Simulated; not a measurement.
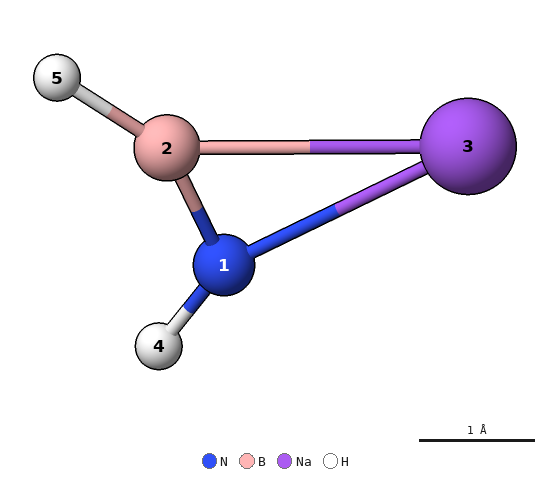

The view is orthographic, and the bar gives the scale. State: charge −1, singlet. Computed geometry: PBE0-D4/def2-TZVPD optimisation. No frequency run is at hand to confirm it as a minimum.

Reconstruct the coordinates (Å) as seen: x to the right, y up, z towards the viewer, origin at the mean of the atomic positions.

```xyz
5
BH2NNa
N    0.08  -0.60  -0.39
B   -0.42   0.42   0.27
Na   2.20   0.44   0.32
H   -0.49  -1.30  -0.86
H   -1.38   1.04   0.66
```

The PBE0-D4/def2-TZVPD relaxation behind this (5 atoms in its input) took 31 s of wall time on 2 threads of Arm Neoverse V1. The host was shared with other jobs. The program was a development build.
